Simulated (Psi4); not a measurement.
**Geometry relaxation, with input and output: H2 (charge −1) (part 1 of 4)**

The run: geometry relaxation of H2, charge −1, multiplicity 2. Method and program: PBE/def2-SVPD, UKS (Psi4 1.11).

The geometry was optimised with PBE/def2-SVPD.

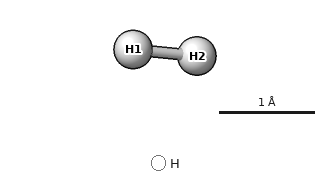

The structure as given in the input (ball-and-stick view, seen at a tilt; atoms are numbered from 1 in the order of the input). Bond lengths as drawn: H–H 0.77 Å.

The input (input.in)
```
memory 1600 MB

molecule m {
  -1 2
  H      0.62088086    -0.19289568     0.32181658
  H     -0.62088086     0.19289568    -0.32181658
  units bohr
  symmetry c1
}

set {
  basis def2-SVPD
  reference uks
  geom_maxiter 50
}

energy_value, wavefunction = optimize("pbe", return_wfn=True)
```

Hardware: 1 thread of AMD EPYC (Zen 5), 32 GiB of memory available, shared host.

Run as:
```bash
psi4 -n 1 input.in input.out
```

Output
```
Psi4 1.11 release

gradient() will perform analytic gradient computation.

   => Loading Basis Set <=

    Name: DEF2-SVPD
    Role: ORBITAL
    Keyword: BASIS

         ---------------------------------------------------------
                                   SCF
                              UKS Reference
                        1 Threads,   1525 MiB Core
         ---------------------------------------------------------

  ==> Geometry <==

    Molecular point group: c1
    Full point group: D_inf_h

    Geometry (in Bohr), charge = -1, multiplicity = 2:

       Center              X                  Y                   Z               Mass
    ------------   -----------------  -----------------  -----------------  -----------------
         H            0.725443103792     0.000000000000     0.000000000000     1.007825032230
         H           -0.725443103792    -0.000000000000     0.000000000000     1.007825032230

  Running in c1 symmetry.

  Rotational constants: A = ************  B =     56.75085  C =     56.75085 [cm^-1]
  Rotational constants: A = ************  B = 1701347.72183  C = 1701347.72183 [MHz]
  Nuclear repulsion =    0.689233928045045

  Charge       = -1
  Multiplicity = 2
  Electrons    = 3
  Nalpha       = 2
  Nbeta        = 1

  ==> Algorithm <==

  SCF Algorithm Type is DF.
  DIIS enabled.
  MOM disabled.
  Fractional occupation disabled.
  Guess Type is SAD.
  Energy threshold   = 1.00e-08
  Density threshold  = 1.00e-08
  Integral threshold = 1.00e-12

  ==> Primary Basis <==

  Basis Set: DEF2-SVPD
    Blend: DEF2-SVPD
    Number of shells: 8
    Number of basis functions: 16
    Number of Cartesian functions: 16
    Spherical Harmonics?: true
    Max angular momentum: 1

  ==> DFT Potential <==

   => LibXC <=

    Version 7.1.2

   => Composite Functional: PBE <=

    PBE GGA Exchange-Correlation Functional

    Deriv               =              1
    GGA                 =           TRUE
    Meta                =          FALSE

    Exchange Hybrid     =          FALSE
    MP2 Hybrid          =          FALSE

   => Exchange Functionals <=

    1.0000     XC_GGA_X_PBE

   => Correlation Functionals <=

    1.0000     XC_GGA_C_PBE

   => LibXC Density Thresholds  <==

    XC_GGA_C_PBE:  1.00E-12
    XC_GGA_X_PBE:  1.00E-15

   => Molecular Quadrature <=

    Radial Scheme          =       TREUTLER
    Pruning Scheme         =           NONE
    Nuclear Scheme         =       TREUTLER

    Blocking Scheme        =         OCTREE
    BS radius alpha        =              1
    Pruning alpha          =              1
    Radial Points          =             75
    Spherical Points       =            302
    Total Points           =          44642
    Total Blocks           =            400
    Max Points             =            250
    Max Functions          =             16
    Weights Tolerance      =       1.00E-15

   => Loading Basis Set <=

    Name: (DEF2-SVPD AUX)
    Role: JKFIT
    Keyword: DF_BASIS_SCF

  ==> Integral Setup <==

  DFHelper Memory: AOs need 0.000 GiB; user supplied 1.096 GiB.
  SCF_SUBTYPE=INCORE selected. In-core MEM_DF algorithm will be used.
  Using in-core AOs.

  ==> MemDFJK: Density-Fitted J/K Matrices <==

    J tasked:                   Yes
    K tasked:                    No
    wK tasked:                   No
    Memory [MiB]:              1122
    Algorithm:                 Core
    Schwarz Cutoff:           1E-12
    Mask sparsity (%):       0.0000
    Fitting Condition:        1E-10

   => Auxiliary Basis Set <=

  Basis Set: (DEF2-SVPD AUX)
    Blend: DEF2-UNIVERSAL-JKFIT
    Number of shells: 12
    Number of basis functions: 36
    Number of Cartesian functions: 40
    Spherical Harmonics?: true
    Max angular momentum: 2

  Cached 100.0% of DFT collocation blocks in 0.021 [GiB].

  Minimum eigenvalue in the overlap matrix is 4.8760876990E-04.
  Reciprocal condition number of the overlap matrix is 1.5092709573E-04.
    Using symmetric orthogonalization.

  ==> Pre-Iterations <==

  SCF Guess: Superposition of Atomic Densities via on-the-fly atomic UHF (no occupation information).

   -------------------------
    Irrep   Nso     Nmo
   -------------------------
     A         16      16
   -------------------------
    Total      16      16
   -------------------------

  ==> Iterations <==

                           Total Energy        Delta E     RMS |[F,P]|

   @DF-UKS iter SAD:    -0.95372565642440   -9.53726e-01   0.00000e+00
   @DF-UKS iter   1:    -0.96297785914954   -9.25220e-03   1.43212e-02 DIIS/ADIIS
   @DF-UKS iter   2:    -1.02628676526293   -6.33089e-02   8.82302e-03 DIIS/ADIIS
   @DF-UKS iter   3:    -1.04700211899530   -2.07154e-02   6.60279e-04 DIIS/ADIIS
   @DF-UKS iter   4:    -1.04735881570857   -3.56697e-04   1.45954e-04 DIIS/ADIIS
   @DF-UKS iter   5:    -1.04736826637736   -9.45067e-06   6.95207e-06 DIIS
   @DF-UKS iter   6:    -1.04736828327327   -1.68959e-08   4.29873e-07 DIIS
   @DF-UKS iter   7:    -1.04736828333452   -6.12561e-11   1.23131e-08 DIIS
   @DF-UKS iter   8:    -1.04736828333458   -6.12843e-14   3.21328e-10 DIIS
  Energy and wave function converged.

  ==> Post-Iterations <==

   Electrons on quadrature grid:
      Nalpha   =    2.0000000011 ; deviation = 1.095e-09
      Nbeta    =    1.0000000000 ; deviation = 2.032e-11
      Ntotal   =    3.0000000011 ; deviation = 1.115e-09

   @Spin Contamination Metric:   1.256667173E-03
   @S^2 Expected:                7.500000000E-01
   @S^2 Observed:                7.512566672E-01
   @S   Expected:                5.000000000E-01
   @S   Observed:                5.000000000E-01

    Orbital Energies [Eh]
    ---------------------

    Alpha Occupied:

       1A     -0.105023     2A      0.196475

    Alpha Virtual:

       3A      0.326322     4A      0.330750     5A      0.330750
       6A      0.446080     7A      0.446080     8A      0.487423
       9A      0.673856    10A      1.190597    11A      1.601613
      12A      1.601613    13A      2.036333    14A      2.261094
      15A      2.261094    16A      3.520860

    Beta Occupied:

       1A     -0.094606

    Beta Virtual:

       2A      0.266078     3A      0.341688     4A      0.341688
       5A      0.397385     6A      0.487336     7A      0.487336
       8A      0.535944     9A      0.682267    10A      1.218985
      11A      1.607191    12A      1.607191    13A      2.063261
      14A      2.277862    15A      2.277862    16A      3.548911

    Final Occupation by Irrep:
              A
    DOCC [     1 ]
    SOCC [     1 ]
    NA   [     2 ]
    NB   [     1 ]

  @DF-UKS Final Energy:    -1.04736828333458

   => Energetics <=

    Nuclear Repulsion Energy =              0.6892339280450449
    One-Electron Energy =                  -2.8564813977050605
    Two-Electron Energy =                   1.9813577941388125
    DFT Exchange-Correlation Energy =      -0.8614786078133796
    Empirical Dispersion Energy =           0.0000000000000000
    VV10 Nonlocal Energy =                  0.0000000000000000
    Total Energy =                         -1.0473682833345825

  UHF NO Occupations:
  HONO-1 :    1  A 1.9993715
  HONO-0 :    2  A 1.0000000
  LUNO+0 :    3  A 0.0006285
  LUNO+1 :    4  A 0.0000000
  LUNO+2 :    5  A 0.0000000
  LUNO+3 :    6  A 0.0000000

Computation Completed

Properties will be evaluated at   0.000000,   0.000000,   0.000000 [a0]

Properties computed using the SCF density matrix

 Multipole Moments:

 ------------------------------------------------------------------------------------
     Multipole            Electronic (a.u.)      Nuclear  (a.u.)        Total (a.u.)
 ------------------------------------------------------------------------------------

 L = 1.  Multiply by 2.5417464519 to convert [e a0] to [Debye]
 Dipole X            :         -0.0000000            0.0000000           -0.0000000
 Dipole Y            :         -0.0000000            0.0000000           -0.0000000
 Dipole Z            :          0.0000000            0.0000000            0.0000000
 Magnitude           :                                                    0.0000000

 ------------------------------------------------------------------------------------

	total time  =          0 seconds =       0.00 minutes

         ------------------------------------------------------------
                                   SCF GRAD
         ------------------------------------------------------------

  ==> Geometry <==

    Molecular point group: c1
    Full point group: D_inf_h

    Geometry (in Bohr), charge = -1, multiplicity = 2:

       Center              X                  Y                   Z               Mass
    ------------   -----------------  -----------------  -----------------  -----------------
         H            0.725443103792     0.000000000000     0.000000000000     1.007825032230
         H           -0.725443103792    -0.000000000000     0.000000000000     1.007825032230

  Nuclear repulsion =    0.689233928045045

  ==> Basis Set <==

  Basis Set: DEF2-SVPD
    Blend: DEF2-SVPD
    Number of shells: 8
    Number of basis functions: 16
    Number of Cartesian functions: 16
    Spherical Harmonics?: true
    Max angular momentum: 1

  ==> DFJKGrad: Density-Fitted SCF Gradients <==

    Gradient:                    1
    J tasked:                  Yes
    K tasked:                   No
    wK tasked:                  No
    Integrals threads:           1
    Memory [MiB]:             1144
    Schwarz Cutoff:          1E-12
    Fitting Condition:       1E-10

   => Auxiliary Basis Set <=

  Basis Set: (DEF2-SVPD AUX)
    Blend: DEF2-UNIVERSAL-JKFIT
    Number of shells: 12
    Number of basis functions: 36
    Number of Cartesian functions: 40
    Spherical Harmonics?: true
    Max angular momentum: 2

   => Molecular Quadrature <=

    Radial Scheme          =       TREUTLER
    Pruning Scheme         =           NONE
    Nuclear Scheme         =       TREUTLER

    Blocking Scheme        =         OCTREE
    BS radius alpha        =              1
    Pruning alpha          =              1
    Radial Points          =             75
    Spherical Points       =            302
    Total Points           =          44642
    Total Blocks           =            400
    Max Points             =            250
    Max Functions          =             16
    Weights Tolerance      =       1.00E-15

  -Total Gradient:
     Atom            X                  Y                   Z
    ------   -----------------  -----------------  -----------------
       1       -0.033844059653    -0.000000000000     0.000000000000
       2        0.033844059653     0.000000000000    -0.000000000000

	total time  =          1 seconds =       0.02 minutes

    			-----------------------------------------

    			 OPTKING 3.0: for geometry optimizations

    			        with contributions from

    			-----------------------------------------

	                            ===> Fragment 1 <==

	 Z (Atomic Numbers)          Masses                          Geom
	       1.000000             1.007825          0.72544310  0.00000000  0.00000000
	       1.000000             1.007825         -0.72544310 -0.00000000  0.00000000

	 - Coordinate -           - BOHR/RAD -       - ANG/DEG -
	 R(1,2)           =         1.450886           0.767776

	        --- Internal Coordinate Step in ANG or DEG, aJ/ANG or AJ/DEG ---
	-------------------------------------------------------------------------------
	           Coordinate      Previous         Force          Change          New
	           ----------      --------        ------          ------        ------
	               R(1,2)       0.76778        0.27883        0.04984       0.81762
	-------------------------------------------------------------------------------

	                                 ==> Convergence Check <==

	Measures of convergence in internal coordinates in au.

	Criteria marked as inactive (o), active & met (*), and active & unmet ( ).

	----------------------------------------------------------------------------------------------~
	   Step    Total Energy     Delta E     Max Force     RMS Force      Max Disp      RMS Disp   ~
	----------------------------------------------------------------------------------------------~
	  Convergence Criteria     1.00e-06 *    3.00e-04 *             o    1.20e-03 *             o~
	----------------------------------------------------------------------------------------------~
	     1      -1.04736828   -1.05e+00      3.38e-02      3.38e-02 o    9.42e-02      9.42e-02 o  ~
	----------------------------------------------------------------------------------------------

Next Geometry in Ang
	Fragment 1 (Ang)

	    H   0.4088084343   0.0000000000   0.0000000000
	    H  -0.4088084343  -0.0000000000   0.0000000000

    Structure for next step:
    Molecular point group: c1
    Full point group: D_inf_h

    Geometry (in Bohr), charge = -1, multiplicity = 2:

    H            0.772535978588     0.000000000000     0.000000000000
    H           -0.772535978588    -0.000000000000     0.000000000000

gradient() will perform analytic gradient computation.

  ==> Geometry <==

    Molecular point group: c1
    Full point group: D_inf_h

    Geometry (in Bohr), charge = -1, multiplicity = 2:

       Center              X                  Y                   Z               Mass
    ------------   -----------------  -----------------  -----------------  -----------------
         H            0.772535978588     0.000000000000     0.000000000000     1.007825032230
         H           -0.772535978588    -0.000000000000     0.000000000000     1.007825032230

  Running in c1 symmetry.

  Rotational constants: A = ************  B =     50.04281  C =     50.04281 [cm^-1]
  Rotational constants: A = ************  B = 1500245.62142  C = 1500245.62142 [MHz]
  Nuclear repulsion =    0.647219047213699

  Charge       = -1
  Multiplicity = 2
  Electrons    = 3
  Nalpha       = 2
  Nbeta        = 1

  ==> Algorithm <==

  SCF Algorithm Type is DF.
  DIIS enabled.
  MOM disabled.
  Fractional occupation disabled.
  Guess Type is READ.
  Energy threshold   = 1.00e-08
  Density threshold  = 1.00e-08
  Integral threshold = 1.00e-12

   => Molecular Quadrature <=

    Radial Scheme          =       TREUTLER
    Pruning Scheme         =           NONE
    Nuclear Scheme         =       TREUTLER

    Blocking Scheme        =         OCTREE
    BS radius alpha        =              1
    Pruning alpha          =              1
    Radial Points          =             75
    Spherical Points       =            302
    Total Points           =          44644
    Total Blocks           =            396
    Max Points             =            256
    Max Functions          =             16
    Weights Tolerance      =       1.00E-15

   => Loading Basis Set <=

    Name: DEF2-SVPD
    Role: ORBITAL
    Keyword: BASIS

  Reading orbitals from file scr/input.m.9186.180.npy, no projection.

   => Auxiliary Basis Set <=

  Basis Set: (DEF2-SVPD AUX)
    Blend: DEF2-UNIVERSAL-JKFIT
    Number of shells: 12
    Number of basis functions: 36
    Number of Cartesian functions: 40
    Spherical Harmonics?: true
    Max angular momentum: 2

  Cached 100.0% of DFT collocation blocks in 0.021 [GiB].

  Minimum eigenvalue in the overlap matrix is 6.4139479841E-04.
  Reciprocal condition number of the overlap matrix is 1.9984458005E-04.
    Using symmetric orthogonalization.

  ==> Pre-Iterations <==

  SCF Guess: Orbitals guess was supplied from a previous computation.

   -------------------------------------------------------
    Irrep   Nso     Nmo     Nalpha   Nbeta   Ndocc  Nsocc
   -------------------------------------------------------
     A         16      16       2       1       1       1
   -------------------------------------------------------
    Total      16      16       2       1       1       1
   -------------------------------------------------------

  ==> Iterations <==

                           Total Energy        Delta E     RMS |[F,P]|

   @DF-UKS iter   0:    -1.09493212717384   -1.09493e+00   4.25145e-03
   @DF-UKS iter   1:    -1.04376098872458    5.11711e-02   3.99295e-03 DIIS/ADIIS
   @DF-UKS iter   2:    -1.04812146200712   -4.36047e-03   2.25090e-03 DIIS/ADIIS
   @DF-UKS iter   3:    -1.04947695790507   -1.35550e-03   8.60200e-05 DIIS
   @DF-UKS iter   4:    -1.04948227389261   -5.31599e-06   2.24313e-05 DIIS
   @DF-UKS iter   5:    -1.04948250903863   -2.35146e-07   1.08479e-06 DIIS
   @DF-UKS iter   6:    -1.04948250943564   -3.97008e-10   6.46788e-08 DIIS
   @DF-UKS iter   7:    -1.04948250943706   -1.41864e-12   1.08468e-09 DIIS
  Energy and wave function converged.

  ==> Post-Iterations <==

   Electrons on quadrature grid:
      Nalpha   =    2.0000000032 ; deviation = 3.206e-09
      Nbeta    =    1.0000000020 ; deviation = 2.008e-09
      Ntotal   =    3.0000000052 ; deviation = 5.214e-09

   @Spin Contamination Metric:   1.467518040E-03
   @S^2 Expected:                7.500000000E-01
   @S^2 Observed:                7.514675180E-01
   @S   Expected:                5.000000000E-01
   @S   Observed:                5.000000000E-01

    Final Occupation by Irrep:
              A
    DOCC [     1 ]
    SOCC [     1 ]
    NA   [     2 ]
    NB   [     1 ]

  @DF-UKS Final Energy:    -1.04948250943706

   => Energetics <=

    Nuclear Repulsion Energy =              0.6472190472136989
    One-Electron Energy =                  -2.8110474616934638
    Two-Electron Energy =                   1.9666603546455437
    DFT Exchange-Correlation Energy =      -0.8523144496028376
    Empirical Dispersion Energy =           0.0000000000000000
    VV10 Nonlocal Energy =                  0.0000000000000000
    Total Energy =                         -1.0494825094370588
```

Run time: the Psi4 run behind this (2 atoms in its input) needed 4.5 s of wall time on one thread of AMD EPYC 9R45 (Zen 5). The machine was shared, so the time is rough.
